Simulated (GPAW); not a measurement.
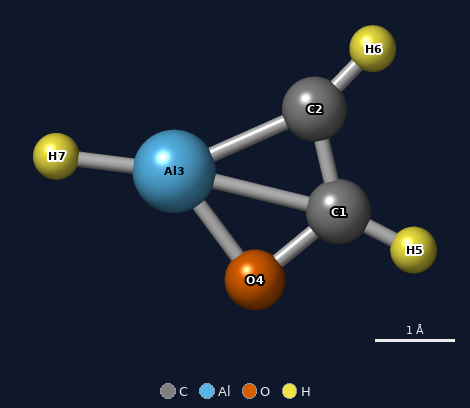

The structure (ball-and-stick view, seen on its broad side; atoms are numbered from 1 in the order of the input). Sticks mark near contacts. Bond lengths as drawn: Al–C 1.97 to 2.17 Å, Al–H 1.52 Å, Al–O 1.74 Å, C–C 1.35 Å, C–H 1.08 Å and C–O 1.38 Å.

# Property calculation of C₂H₃AlO

System: C₂H₃AlO.
Method: PBE/real-space grid, RKS, scalar-relativistic datasets (GPAW 26.7.0).

The geometry comes from this level: GFN2-xTB.

Input (sp.py)
```python
import numpy as np
from ase.io import read
from ase.units import Debye
from gpaw import GPAW

# Atomic positions
mol = read('mol.xyz')
mol.center(vacuum=4.5)

# Calculator
calc = GPAW(mode='fd', h=0.2, xc='PBE', maxiter=100, txt='-')
mol.calc = calc

energy = mol.get_potential_energy()
print(f'Energy: {energy:.5f} eV')
forces = mol.get_forces()
print('Forces (eV/Ang)')
for symbol, f in zip(mol.symbols, forces):
    print(f'{symbol:2} {f[0]:9.4f} {f[1]:9.4f} {f[2]:9.4f}')
dipole = mol.get_dipole_moment() / Debye
print(f'Dipole = {np.linalg.norm(dipole):.3f} D')
homo, lumo = calc.get_homo_lumo()
print(f'HOMO = {homo:.3f} eV')
print(f'LUMO                    {lumo:.3f} eV')
print(f'Gap = {lumo - homo:.3f} eV')
```

File mol.xyz
```
7

C     -0.737550     0.431130    -0.384470
C     -0.028900     0.652060     0.744290
Al     0.911350    -0.915920     0.015220
O     -0.331310    -0.636070    -1.166890
H     -1.588710     0.960920    -0.790040
H     -0.250950     1.452290     1.432240
H      2.026070    -1.944410     0.149660
```

Run on 1 thread of Intel Xeon @ 2.50GHz (Skylake/Cascade Lake), 64 GiB of memory available, shared host.

Launch command:
```bash
python sp.py > sp.log
```

Output
```
__  _  _
 | _ |_)|_||  |
 |__||  | ||/\| - 26.7.0

units:  Angstrom and eV
cores:  1
OpenMP: False

Versions:
  Python: 3.12.14
  ASE:    3.29.0
  Numpy:  2.5.5
  Scipy:  1.18.1
  Libxc:  7.0.0

        _gpaw.cpython-312-x86_64-linux-gnu.so

Input parameters:
  mode=FD(),
  h=0.2,
  maxiter=100,
  xc=XC(name='PBE')

Diagonalizing LCAO Hamiltonian
Converting LCAO to fd mode
         .------------------------------.
        /|                              |
       / |                              |
      /  |                              |
     /   |                              |
    /    |                              |
   /     |                              |
  /      |                              |
 *       |          H                   |
 |       |                              |
 |       |          C                   |
 |       |       H C                    |
 |       |            AlH               |
 |       |         O                    |
 |       .------------------------------.
 |      /                              /
 |     /                              /
 |    /                              /
 |   /                              /
 |  /                              /
 | /                              /
 |/                              /
 *------------------------------*

Atoms  # Å, Bohr magnetons
|   | symbol |        x |        y |        z |    initial magnetic moments |
|---|--------|----------|----------|----------|-----------------------------|
| 0 |      C | 5.351160 | 6.875540 | 5.282420 | ( 0.0000,  0.0000,  0.0000) |
| 1 |      C | 6.059810 | 7.096470 | 6.411180 | ( 0.0000,  0.0000,  0.0000) |
| 2 |     Al | 7.000060 | 5.528490 | 5.682110 | ( 0.0000,  0.0000,  0.0000) |
| 3 |      O | 5.757400 | 5.808340 | 4.500000 | ( 0.0000,  0.0000,  0.0000) |
| 4 |      H | 4.500000 | 7.405330 | 4.876850 | ( 0.0000,  0.0000,  0.0000) |
| 5 |      H | 5.837760 | 7.896700 | 7.099130 | ( 0.0000,  0.0000,  0.0000) |
| 6 |      H | 8.114780 | 4.500000 | 5.816550 | ( 0.0000,  0.0000,  0.0000) |

Unit cell  # Å
| periodic |         x |         y |         z |   lengths |    angles |
|----------|-----------|-----------|-----------|-----------|-----------|
|       no | 12.614780 |  0.000000 |  0.000000 | 12.614780 | 90.000000 |
|       no |  0.000000 | 12.396700 |  0.000000 | 12.396700 | 90.000000 |
|       no |  0.000000 |  0.000000 | 11.599130 | 11.599130 | 90.000000 |

Number of symmetries: 1
Symmetry operations  # r_c * U_cc + t_c -> r_c
|   | kind |            matrix            |
|---|------|------------------------------|
| 0 |  E   |  1, 0, 0,  0, 1, 0,  0, 0, 1 |

BZ-sampling:
  Number of BZ points: 1
  Number of IBZ points: 1

  Monkhorst-Pack size: [1, 1, 1]
  Monkhorst-Pack shift: [0, 0, 0]

K-points  # in reciprocal-cell coordinates
|   |                                coordinates |     weight |
|---|--------------------------------------------|------------|
| 0 | (  0.00000000,   0.00000000,   0.00000000) | 1.00000000 |

Uniform wave function grid shape: (np.int64(63), np.int64(59), np.int64(55))
Spin-components: 1 (collinear spins)
Bands:           16
Projectors:      29
Spin-degeneracy: 2
Datatype:        float64

  Storage: CPU
  Wave functions: 26_167_680 bytes (26_167_680 per core)

Parallelization:
  kpt:    1
  domain: 1
  band:   1

Density:
  Valence electrons: 20.0
  Components: 1
  Grid points: [64 60 56]
  Charge: 0.0  # |e|

Potential:
  Grid points: [64 60 56]

species:
  C:
    name:    Carbon
    Z:       6.0
    valence: 4
    core:    2
    charge:  0.0  # [|e|]
    file:    C.PBE.gz
    compensation charges:
      type: gauss
      rc: 0.20  # [Å]
      lmax: 2
    cutoffs:
      filter: 1.14  # [Å]
      core: 1.14  # [Å]
    projectors
    | kind |    occ | energy [eV] | rcut [Å] |
    |------|--------|-------------|----------|
    |   2s |  2.000 |     -13.751 |    0.635 |
    |   2p |  2.000 |      -5.284 |    0.635 |
    |    s |        |      13.461 |    0.635 |
    |    p |        |      21.927 |    0.635 |
    |    d |        |       0.000 |    0.635 |

    Using partial waves for C as LCAO basis

  Al:
    name:    Aluminium
    Z:       13.0
    valence: 3
    core:    10
    charge:  0.0  # [|e|]
    file:    Al.PBE.gz
    compensation charges:
      type: gauss
      rc: 0.34  # [Å]
      lmax: 2
    cutoffs:
      filter: 1.91  # [Å]
      core: 2.36  # [Å]
    projectors
    | kind |    occ | energy [eV] | rcut [Å] |
    |------|--------|-------------|----------|
    |   3s |  2.000 |      -7.753 |    1.085 |
    |   3p |  1.000 |      -2.712 |    1.085 |
    |    s |        |      19.459 |    1.085 |
    |    p |        |      24.499 |    1.085 |
    |    d |        |       0.000 |    1.085 |

    Using partial waves for Al as LCAO basis

  O:
    name:    Oxygen
    Z:       8.0
    valence: 6
    core:    2
    charge:  0.0  # [|e|]
    file:    O.PBE.gz
    compensation charges:
      type: gauss
      rc: 0.21  # [Å]
      lmax: 2
    cutoffs:
      filter: 1.17  # [Å]
      core: 0.83  # [Å]
    projectors
    | kind |    occ | energy [eV] | rcut [Å] |
    |------|--------|-------------|----------|
    |   2s |  2.000 |     -23.961 |    0.688 |
    |   2p |  4.000 |      -9.029 |    0.598 |
    |    s |        |       3.251 |    0.688 |
    |    p |        |      18.182 |    0.598 |
    |    d |        |       0.000 |    0.619 |

    Using partial waves for O as LCAO basis

  H:
    name:    Hydrogen
    Z:       1.0
    valence: 1
    core:    0
    charge:  0.0  # [|e|]
    file:    H.PBE.gz
    compensation charges:
      type: gauss
      rc: 0.15  # [Å]
      lmax: 2
    cutoffs:
      filter: 0.85  # [Å]
      core: 0.53  # [Å]
    projectors
    | kind |    occ | energy [eV] | rcut [Å] |
    |------|--------|-------------|----------|
    |   1s |  1.000 |      -6.494 |    0.476 |
    |    s |        |      20.717 |    0.476 |
    |    p |        |       0.000 |    0.476 |

    Using partial waves for H as LCAO basis

Reference energy: -10737.002284  # eV

eigensolver:
  PPCG
  Converge bands: occupied
  niter=2

density mixing:
  MSR1-Mixer
  Pratt-step length: 0.05
  Maximum mixing coefficient: 0.75
  Old densities: 10
  SVD Regularization: 0.005
  Good broyden scale: 1.0
  Trust region scale: 1.0
  Backstep threshold: 4.0
  History deletion threshold: 6.0
  Fourier metric: weight=20.0, sigma=0.015

occupation numbers:
  # Zero width

FastPoissonSolver using
    Stencil: 6*3+1=19 point O(h^6) finite-difference Laplacian
    FFT axes: []
    FST axes: [np.int64(2), np.int64(1), np.int64(0)]

xc functional:
  name: PBE with 2 nearest neighbor stencil
interpolation: tri-quintic # 5. degree polynomial

Initialization done in: 3.349 s

convergence criteria:
- Maximum [total energy] change in last 3 cyles: 0.0005 eV / valence electron
- Maximum integral of absolute [dens]ity change: 0.0001 electrons / valence electron
- Maximum integral of absolute [eigenst]ate change: 4e-08 eV^2 / valence electron
maximum number of iterations: 100

SCF iterations
|iter     |     time |      energy | eigst |  dens |
|---------|----------|-------------|-------|-------|
|iter:   1| 00:00:05 |  -42.763128 | +1.11 |       |
|iter:   2| 00:00:08 |  -41.825369 | -0.01 | -0.58 |
|iter:   3| 00:00:10 |  -37.808649 | +0.48 | -0.63 |
|iter:   4| 00:00:12 |  -37.754138 | -0.13 | -1.22 |
|iter:   5| 00:00:14 |  -37.745764 | -1.03 | -1.57 |
|iter:   6| 00:00:17 |  -37.743631 | -1.60 | -1.89 |
|iter:   7| 00:00:19 |  -37.743773c| -2.51 | -2.37 |
|iter:   8| 00:00:22 |  -37.743925c| -3.27 | -2.72 |
|iter:   9| 00:00:24 |  -37.743933c| -4.00 | -3.31 |
|iter:  10| 00:00:26 |  -37.743934c| -4.79 | -3.81 |
|iter:  11| 00:00:28 |  -37.743935c| -5.56 | -4.36c|
|iter:  12| 00:00:30 |  -37.743935c| -6.21 | -4.92c|
|iter:  13| 00:00:33 |  -37.743935c| -6.83 | -5.30c|
|iter:  14| 00:00:35 |  -37.743935c| -7.35 | -5.65c|
|iter:  15| 00:00:37 |  -37.743935c| -7.57c| -6.02c|

Converged in 15 steps
SCF loop duration: 33.267 s (2.218 s/step)
Energy contributions relative to reference atoms: (reference = -10737.002284)

Energy contributions:
  Kinetic:          44.741335
  Coulomb:         -45.796824
  Zero:              0.946463
  External:          0.000000
  Xc:              -37.634909
  Entropy:           0.000000
  Spinorbit:         0.000000
  ----------------------------
  Free energy:     -37.743935
  Extrapolated:    -37.743935

dipole moment: (0.185056, -0.075028, 0.135729)  # |e|*Ang

Fermi level: -3.819
Eigenvalues  # (at kpt = [0.000, 0.000, 0.000])
| band index |      eig [eV] | occ [0-2] |
|------------|---------------|-----------|
|          0 |       -25.335 |     2.000 |
|        ... |               |           |
|          2 |       -13.876 |     2.000 |
|          3 |       -11.889 |     2.000 |
|          4 |       -10.327 |     2.000 |
|          5 |        -9.463 |     2.000 |
|          6 |        -9.457 |     2.000 |
|          7 |        -7.538 |     2.000 |
|          8 |        -6.685 |     2.000 |
|          9 |        -5.427 |     2.000 |
|         10 |        -2.211 |     0.000 |
|         11 |        -0.739 |     0.000 |
|         12 |        -0.685 |     0.000 |
|         13 |        -0.104 |     0.000 |
|         14 |         0.222 |     0.000 |
|         15 |         0.539 |     0.000 |

Gap: 3.216 eV
Transition (v -> c):
  (s=0, k=0, n=9, [0.00, 0.00, 0.00]) -> (s=0, k=0, n=10, [0.00, 0.00, 0.00])
No difference between direct/indirect transitions
vacuum-level: 0.000  # V
Energy: -37.74393 eV

Forces  # eV/Ang
|        x |        y |        z |
|----------|----------|----------|
|  0.10185 |  0.10568 |  0.23053 |  # C    0
|  0.33561 | -0.64398 | -0.32152 |  # C    1
| -0.18935 |  1.16462 |  1.16128 |  # Al   2
| -0.55903 | -0.44104 | -1.07777 |  # O    3
| -0.44995 |  0.30392 | -0.14281 |  # H    4
|  0.07428 |  0.14951 |  0.25962 |  # H    5
|  0.68550 | -0.71121 | -0.00409 |  # H    6

Force computation time: 0.157  # s
Forces (eV/Ang)
C     0.1019    0.1057    0.2305
C     0.3356   -0.6440   -0.3215
Al   -0.1894    1.1646    1.1613
O    -0.5590   -0.4410   -1.0778
H    -0.4499    0.3039   -0.1428
H     0.0743    0.1495    0.2596
H     0.6855   -0.7112   -0.0041
Dipole = 1.160 D
HOMO = -5.427 eV
LUMO                    -2.211 eV
Gap = 3.216 eV
```

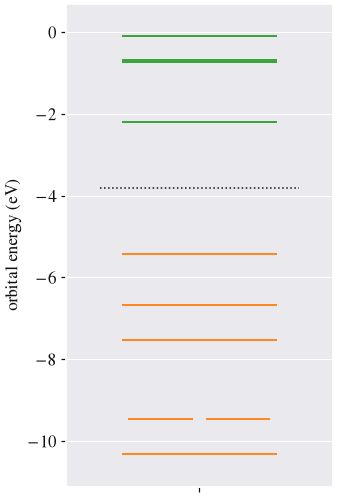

Orbital energies near the frontier; the dotted line parts filled from empty levels, and levels within 0.02 eV of each other stand side by side. Highest filled −5.43 eV, lowest empty −2.21 eV, 3.22 eV apart.

Summary

| quantity | value |
| --- | --- |
| outcome | converged |
| energy relative to the program's reference atoms | −37.7439 eV |
| largest force | 1.656 eV/Å |
| HOMO | −5.43 eV |
| LUMO | −2.21 eV |
| dipole moment | 1.16 D |
| wall time | 38 s |
| peak memory | 0.58 GiB |
